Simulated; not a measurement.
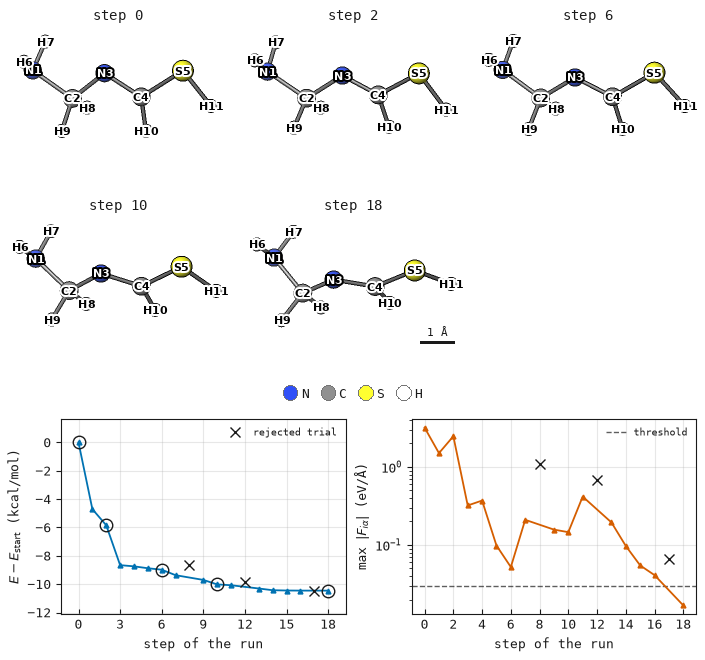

Frames of a relaxation of C2H6N2S (coarse preliminary run), marked on the history of the run. A ball-and-stick model, seen from a free direction.

The start comes from a force field.

All numbers below come from RKS PBE-D4/def2-SVP.

Input
```yaml
crystal:
  periodic: [false, false, false]
  atoms:
    - {symbol: N, position_ang: [0.117800, -2.099100, 0.818000]}
    - {symbol: C, position_ang: [0.410500, -0.661100, 0.684000]}
    - {symbol: N, position_ang: [-0.423500, -0.103900, -0.397400]}
    - {symbol: C, position_ang: [-0.089800, 1.153900, -0.584000]}
    - {symbol: S, position_ang: [-1.047500, 1.968200, -1.852900]}
    - {symbol: H, position_ang: [-0.941100, -2.074300, 0.937900]}
    - {symbol: H, position_ang: [0.230900, -2.462600, -0.113300]}
    - {symbol: H, position_ang: [1.522600, -0.553000, 0.457700]}
    - {symbol: H, position_ang: [0.217100, -0.137200, 1.679200]}
    - {symbol: H, position_ang: [0.568700, 1.733100, 0.026000]}
    - {symbol: H, position_ang: [-0.500400, 3.179000, -1.634500]}
basis:
  gaussian: {orbitals: def2-SVP}
hamiltonian: {xc: pbe, dispersion: d4}
relax: {f_tol: 0.03, max_steps: 200}
```

Command:
```bash
dft run in.yaml --threads 4 --pin off --events-out ev --progress --plain --max-ram 10444MiB
```

Describe the path.

The largest move after the best rigid fit is that of H10, 0.78 Å. Largest moves by element: H 0.78 Å, N 0.65 Å, S 0.44 Å, C 0.25 Å. Near-neighbour distances that change, for instance: C4–H10 1.068 → 1.120 Å, N3–C4 1.315 → 1.273 Å, N1–H6 1.066 → 1.029 Å, C2–H9 1.141 → 1.113 Å. Among the angles between lasting bonds that change: C2–N3–C4 108.8° → 118.0°, C2–N1–H6 100.7° → 109.1°, N3–C4–S5 113.6° → 120.9°. Among other motions, groups turn about C2–N3 by about 50°. The energy falls by 10.5 kcal/mol in 15 accepted moves (18 points after the start). Largest force component: 3.2 eV/Å at the start, 0.017 eV/Å at the end. The line search rejected the trial steps at points 8, 12, 17 of the run, counted from 0. From step 0 to 2: H10 moves most (0.29 Å), energy −5.84 kcal/mol. From step 2 to 6: H11 moves most (0.16 Å), energy −3.13 kcal/mol. From step 6 to 10: H10 moves most (0.40 Å), energy −1.04 kcal/mol. From step 10 to 18: H11 moves most (0.25 Å), energy −0.44 kcal/mol.

```json
{"step": "0", "E − E(0), kcal/mol": "0.00", "largest force component, eV/Å": "3.1916", "note": ""}
{"step": "1", "E − E(0), kcal/mol": "-4.71", "largest force component, eV/Å": "1.5044", "note": ""}
{"step": "2", "E − E(0), kcal/mol": "-5.84", "largest force component, eV/Å": "2.4741", "note": ""}
{"step": "3", "E − E(0), kcal/mol": "-8.66", "largest force component, eV/Å": "0.3210", "note": ""}
{"step": "4", "E − E(0), kcal/mol": "-8.74", "largest force component, eV/Å": "0.3709", "note": ""}
{"step": "5", "E − E(0), kcal/mol": "-8.88", "largest force component, eV/Å": "0.0985", "note": ""}
{"step": "6", "E − E(0), kcal/mol": "-8.98", "largest force component, eV/Å": "0.0522", "note": ""}
{"step": "7", "E − E(0), kcal/mol": "-9.37", "largest force component, eV/Å": "0.2102", "note": ""}
{"step": "8", "E − E(0), kcal/mol": "-8.67", "largest force component, eV/Å": "1.0794", "note": "rejected"}
{"step": "9", "E − E(0), kcal/mol": "-9.70", "largest force component, eV/Å": "0.1574", "note": ""}
{"step": "10", "E − E(0), kcal/mol": "-10.02", "largest force component, eV/Å": "0.1460", "note": ""}
{"step": "11", "E − E(0), kcal/mol": "-10.07", "largest force component, eV/Å": "0.4170", "note": ""}
{"step": "12", "E − E(0), kcal/mol": "-9.87", "largest force component, eV/Å": "0.6864", "note": "rejected"}
{"step": "13", "E − E(0), kcal/mol": "-10.31", "largest force component, eV/Å": "0.1945", "note": ""}
{"step": "14", "E − E(0), kcal/mol": "-10.43", "largest force component, eV/Å": "0.0971", "note": ""}
{"step": "15", "E − E(0), kcal/mol": "-10.45", "largest force component, eV/Å": "0.0547", "note": ""}
{"step": "16", "E − E(0), kcal/mol": "-10.45", "largest force component, eV/Å": "0.0411", "note": ""}
{"step": "17", "E − E(0), kcal/mol": "-10.45", "largest force component, eV/Å": "0.0653", "note": "rejected"}
{"step": "18", "E − E(0), kcal/mol": "-10.45", "largest force component, eV/Å": "0.0168", "note": ""}
```

A run of the calculation behind this (11 atoms in its input) took 17 s of wall time on 4 threads of Arm Neoverse V2. The host was shared, so the time is rough. The program was a development build.
